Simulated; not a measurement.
# Simulated STM of Mo(100)-p(2x2)-Sb, bridge site, part 3 of 3

Aim: Tersoff-Hamann images and vacuum spectra of Mo(100)-p(2x2)-Sb, bridge site.

Plane-wave DFT, LDA, built-in PAW (the session's first sound run).

So far, work function, upper face (eV): step 2 (relaxation) 4.91; step 3 (images and spectra) 4.90.

## 4. Varying the input

Level of this step: plane-wave DFT, LDA, built-in PAW; Tersoff-Hamann images.

A run with a changed input: it repeats the earlier run that gave the images with kpoints.mp_grid.grid from [10, 10, 1] to [3, 3, 1]; its output block differs too.

input.yaml reads:

```yaml
crystal:
  lattice:
    - [6.3, 0.0, 0.0]
    - [0.0, 6.3, 0.0]
    - [0.0, 0.0, 25.839226457]
  atoms:
    - { symbol: Mo, position: [0.0, 0.0, 0.328957216] }
    - { symbol: Mo, position: [0.0, 0.5, 0.328957216] }
    - { symbol: Mo, position: [0.5, 0.0, 0.328957216] }
    - { symbol: Mo, position: [0.5, 0.5, 0.328957216] }
    - { symbol: Mo, position: [0.25, 0.25, 0.3899110531] }
    - { symbol: Mo, position: [0.25, 0.75, 0.3899110531] }
    - { symbol: Mo, position: [0.75, 0.25, 0.3899110531] }
    - { symbol: Mo, position: [0.75, 0.75, 0.3899110531] }
    - { symbol: Mo, position: [-0.0014829123, 0.0, 0.4475372778] }
    - { symbol: Mo, position: [-0.0008123331, 0.5, 0.4483407609] }
    - { symbol: Mo, position: [0.5014829123, 0.0, 0.4475372778] }
    - { symbol: Mo, position: [0.5008123331, 0.5, 0.4483407609] }
    - { symbol: Mo, position: [0.25, 0.247514585, 0.5084413367] }
    - { symbol: Mo, position: [0.25, 0.752485415, 0.5084413367] }
    - { symbol: Mo, position: [0.75, 0.2546581284, 0.5095938643] }
    - { symbol: Mo, position: [0.75, 0.7453418716, 0.5095938643] }
    - { symbol: Mo, position: [-0.0193770427, 0.0, 0.5629772112] }
    - { symbol: Mo, position: [0.0371341345, 0.5, 0.5645886401] }
    - { symbol: Mo, position: [0.5193770427, 0.0, 0.5629772112] }
    - { symbol: Mo, position: [0.4628658655, 0.5, 0.5645886401] }
    - { symbol: Sb, position: [0.25, 0.0, 0.6412983782] }
kpoints:
  mp_grid: { grid: [3, 3, 1] }
hamiltonian:
  xc: lda
scf:
  occupations: { method: fermi_dirac, width: 0.05 }
  convergence: { dr2_threshold: 1.0e-09 }
  n_extra_bands: 39
efield:
  axis: 3
  dipole_correction: true
  ramp_position: 0.97
  ramp_width: 0.06
output:
  band_densities: [{ e_range: [-0.5, 0] }, { e_range: [0, 0.5] }]
  write_potential: true
  write_density: true
  volumetric_format: npy
```

Started as:

```bash
dft run input.yaml --threads 4 --pin off --max-ram 12288MiB --backend cpu --events-out ev --progress --plain --runs-dir out
```

Numbers of over 12 decimals in the logs are rounded to 6 here.

Log:

```text
[...]
Crystal: 21 atoms, lattice volume = 1025.559 Å³
Basis set: ecut = 420 eV, 20059 PW (Γ)
Bands: 187, of which v1, the nominal top of the filled ones, is band 148 counted from 1 (147 counted from 0)
Symmetry: 4 space group operations
[...]
k-points: 4 of 9
[...]
SCF iter   1: F=—  HF=-103174.917254 eV  |F-HF|=—  |Δ(HF+E_count)|=         —  Δρ=8.81e-3  dr2=3.93e0  ethr=1.77e-3  p=-0.012 e·Å  D=-2.15e-3 V/Å  ΔV_dip=0.06 eV  dr2_dipole=2.55e-1  V_vac-E_F(+/−)=4.29/4.24 eV  ⟨swp⟩=9.2  Hψ=3648  notcnv=0  defer=15
[...]
SCF iter  12: F=-103174.639717 eV  HF=-103174.639717 eV  |F-HF|=1.31e-10  |Δ(HF+E_count)|=   3.42e-9  Δρ=1.67e-7  dr2=6.06e-10  ethr=1.00e-12  p=-0.124 e·Å  D=-2.19e-2 V/Å  ΔV_dip=0.57 eV  dr2_dipole=4.20e-12  V_vac-E_F(+/−)=4.86/4.30 eV  ⟨swp⟩=14.2  Hψ=2558  notcnv=0
SCF 1 converged in 12 iterations: F = -103174.639717 eV  dr2 = 6.06e-10
[...]
SCF converged after 12 iterations
Free energy (F): -103174.639717 eV
[...]
Internal energy: -103174.477577 eV  (E = F + TS)
E sigma→0 (E₀):  -103174.558647 eV
Entropy (-TS):   -0.162140 eV (-7.721 meV/atom)
Fermi energy:    3.608372 eV
Dipole field:    D = -0.021937 V/Å  (p = -0.124332 e·Å, saw-weighted, corrected)
Work function:   Φ+ = 4.8621 eV   Φ− = 4.2953 eV
[...]
--- Band table (eV) ---
  k-point 0: bands = [... 144 lower, 3.3918, 3.4745, 3.4798, 3.6465, 3.7732, 3.8639, 3.9158, 4.2357, ... 35 higher]
  k-point 1: bands = [... 144 lower, 3.4810, 3.5910, 3.6690, 3.7333, 3.7604, 3.8174, 3.8683, 3.9524, ... 35 higher]
  k-point 2: bands = [... 144 lower, 3.2562, 3.6346, 3.7328, 3.7392, 3.8075, 3.8764, 3.9325, 3.9682, ... 35 higher]
  k-point 3: bands = [... 144 lower, 3.1789, 3.2749, 3.3556, 3.4241, 3.4995, 3.6298, 3.7438, 3.7809, ... 35 higher]
--- Band densities, each state counted as filled ---
  window                                       electrons  max residual (eV)  cut levels
  e_range: [-0.5, 0]                            8.444444             2.6e-6           0
  e_range: [0, 0.5]                            13.333333             1.9e-5           0
```

It took 53 s on 4 threads of Arm Neoverse V1, shared host; peak memory 3.3 GiB; 3.1 min of CPU time.

| quantity | this run | earlier run | difference |
| --- | --- | --- | --- |
| work function, upper face (eV) | 4.862 | 4.905 | -0.042 |
| work function, lower face (eV) | 4.295 | 4.328 | -0.032 |
| dipole along the normal (e·Å) | -0.1243 | -0.1265 | 0.0022 |
| decay constant at -0.5 V (Å⁻¹) | 1.268 | 1.264 | 0.0047 |
| corrugation at -0.5 V, setpoint from 3.5 Å (Å) | 1.503 | 1.699 | -0.20 |
| decay constant at +0.5 V (Å⁻¹) | 1.203 | 1.218 | -0.014 |
| corrugation at +0.5 V, setpoint from 3.5 Å (Å) | 1.450 | 1.455 | -0.0053 |

What moves beyond 0.01 in its unit (for the dipole 0.5 % and 5e-5 e·Å, for corrugations under 0.1 Å a tenth of their size): corrugation at -0.5 V, setpoint from 3.5 Å (-0.195 Å), work function, upper face (-0.0424 eV), dipole along the normal (+0.0022 e·Å), work function, lower face (-0.0324 eV) and decay constant at +0.5 V (-0.0145 Å⁻¹).

The change shows in the results, which are not taken further.

## 5. The same run with other settings

Another changed input: it repeats the earlier run that gave the images with scf.occupations.width from 0.05 removed and scf.occupations.method from fermi_dirac to tetrahedron_uncorrected; its output block differs too.

input.yaml, as its differences from that of step 4:

```diff
@@ -28,3 +28,3 @@
 kpoints:
-  mp_grid: { grid: [3, 3, 1] }
+  mp_grid: { grid: [10, 10, 1] }
 hamiltonian:
@@ -32,3 +32,3 @@
 scf:
-  occupations: { method: fermi_dirac, width: 0.05 }
+  occupations: { method: tetrahedron_uncorrected }
   convergence: { dr2_threshold: 1.0e-09 }
```

Log:

```text
[...]
Crystal: 21 atoms, lattice volume = 1025.559 Å³
Basis set: ecut = 420 eV, 20059 PW (Γ)
Bands: 187, of which v1, the nominal top of the filled ones, is band 148 counted from 1 (147 counted from 0)
Symmetry: 4 space group operations
[...]
k-points: 36 of 100
[...]
SCF iter   1: F=—  HF=-103174.914669 eV  |F-HF|=—  |Δ(HF+E_count)|=         —  Δρ=9.25e-3  dr2=4.38e0  ethr=1.77e-3  p=-0.012 e·Å  D=-2.15e-3 V/Å  ΔV_dip=0.06 eV  dr2_dipole=4.20e-2  V_vac-E_F(+/−)=4.34/4.29 eV  ⟨swp⟩=9.7  Hψ=30647  notcnv=0  defer=719
[...]
SCF iter  41: F=-103174.624707 eV  HF=-103174.624707 eV  |F-HF|=5.24e-10  |Δ(HF+E_count)|=  2.47e-10  Δρ=1.39e-7  dr2=7.39e-10  ethr=1.00e-12  p=-0.123 e·Å  D=-2.18e-2 V/Å  ΔV_dip=0.56 eV  dr2_dipole=9.66e-14  V_vac-E_F(+/−)=4.90/4.34 eV  ⟨swp⟩=1.0  Hψ=14367  notcnv=0
SCF 1 converged in 41 iterations: F = -103174.624707 eV  dr2 = 7.39e-10
[...]
SCF converged after 41 iterations
Stability not checked: this state was not tested for a lower state beside it, because the mixer in use, unlike msr1, does not test its closes by its own steps (another_mixer; see scf.mixing.algorithm and scf.lower_state_search)
Free energy (F): -103174.624707 eV
[...]
Internal energy: -103174.624665 eV  (E = F + TS)
E sigma→0 (E₀):  -103174.624707 eV
Entropy (-TS):   -0.000042 eV (-0.002 meV/atom)
Fermi energy:    3.563208 eV
Dipole field:    D = -0.021785 V/Å  (p = -0.123470 e·Å, saw-weighted, corrected)
Work function:   Φ+ = 4.9034 eV   Φ− = 4.3405 eV
[...]
--- Band table (eV; the first three rows and the last of 36) ---
  k-point 0: bands = [... 144 lower, 3.3933, 3.4776, 3.5004, 3.6475, 3.7782, 3.8731, 3.9112, 4.2397, ... 35 higher]
  k-point 1: bands = [... 144 lower, 3.4467, 3.5054, 3.6150, 3.7082, 3.7318, 3.7744, 3.9646, 4.1173, ... 35 higher]
  k-point 2: bands = [... 144 lower, 3.5049, 3.5806, 3.5920, 3.6748, 3.7921, 3.8160, 3.8597, 4.1427, ... 35 higher]
  k-point 35: bands = [... 144 lower, 3.1379, 3.2542, 3.2589, 3.2597, 3.2619, 3.4971, 3.5003, 3.5135, ... 35 higher]
--- Band densities, each state counted as filled ---
  window                                       electrons  max residual (eV)  cut levels
  e_range: [-0.5, 0]                           10.520000             1.9e-6           0
  e_range: [0, 0.5]                            10.260000             5.1e-3           0
```

The job ended after 14 min (4 threads; peak memory 8.4 GiB; 57 min of CPU time).

Numbers from this step:

- work function, upper face: 4.903 eV
- work function, lower face: 4.340 eV
- dipole along the normal: -0.1235 e·Å
- decay constant at -0.5 V: 1.263 Å⁻¹
- step between the vacuum levels: 0.5629 eV

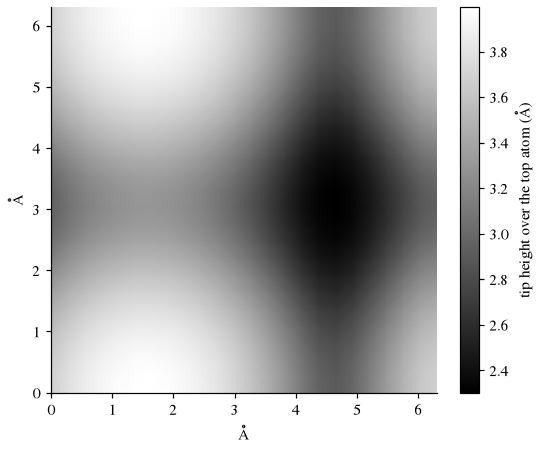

Tip height over the top atom over a1 and a2. Constant current at the density 9.709e-06 e/Å^3, sample bias -0.5 V. The cell is repeated, with its origin at the lower left corner.

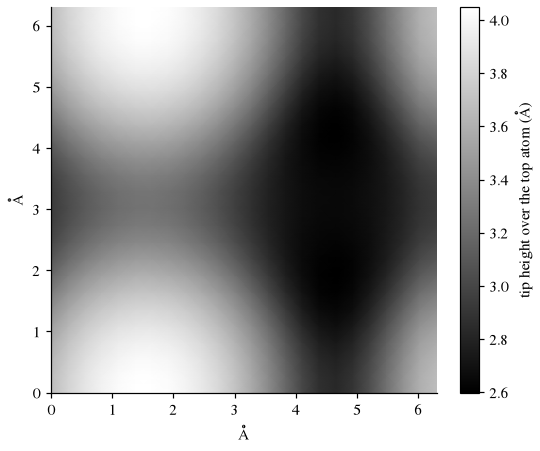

Tip height over the top atom over a1 and a2. Constant current at the density 8.092e-06 e/Å^3, sample bias +0.5 V. The cell is repeated, with its origin at the lower left corner.

| quantity | this run | earlier run | difference |
| --- | --- | --- | --- |
| work function, upper face (eV) | 4.903 | 4.905 | -0.0012 |
| work function, lower face (eV) | 4.340 | 4.328 | 0.013 |
| dipole along the normal (e·Å) | -0.1235 | -0.1265 | 0.0031 |
| decay constant at -0.5 V (Å⁻¹) | 1.263 | 1.264 | -3.9e-4 |
| corrugation at -0.5 V, setpoint from 3.5 Å (Å) | 1.697 | 1.699 | -0.0012 |
| decay constant at +0.5 V (Å⁻¹) | 1.218 | 1.218 | -3.5e-4 |
| corrugation at +0.5 V, setpoint from 3.5 Å (Å) | 1.455 | 1.455 | -5.3e-4 |

What moves beyond 0.01 in its unit (for the dipole 0.5 % and 5e-5 e·Å, for corrugations under 0.1 Å a tenth of their size): dipole along the normal (+0.00306 e·Å) and work function, lower face (+0.0128 eV).

## 6. Results

- work function: 4.90 eV
- filled states, sample bias -0.1 V, setpoint the mean density at 3.5 Å: corrugation 1.4 Å, highest over Sb
- filled states, sample bias -0.5 V, setpoint the mean density at 3.5 Å: corrugation 1.7 Å, highest over Sb
- filled states, sample bias -1 V, setpoint the mean density at 3.5 Å: corrugation 1.9 Å, highest over Sb
- empty states, sample bias +0.1 V, setpoint the mean density at 3.5 Å: corrugation 1.6 Å, highest over Sb
- empty states, sample bias +0.5 V, setpoint the mean density at 3.5 Å: corrugation 1.5 Å, highest over Sb
- empty states, sample bias +1 V, setpoint the mean density at 3.5 Å: corrugation 1.5 Å, highest over Sb

**Reading.** The bright spots lie over Sb in the filled states and over Sb in the empty states, with corrugations from 1.4 to 1.9 Å. Between 3 and 5 Å the density falls as exp(−2κz) with κ from 1.15 to 1.30 Å⁻¹, so the current drops by a factor of 9.9 to 13 per ångström. Windows of 0.1 eV or less hold few states of the mesh, so their images are sensitive to sampling. The Tersoff-Hamann model takes an s-wave tip and leaves out forces between tip and sample. The in-plane cell was held at the value typed in, not relaxed. Spin-orbit coupling is left out, which matters for the bands of elements this heavy.

[Logs are printed without paths, hosts, clocks, repeated set-up lines and the standing remarks that a program may print on its own settings, such as how far it seeks lower states.]

[Hosts, paths, dates, database ids (printed as entryN), source tags and the programs' standing remarks are cut or masked in the printed files.]
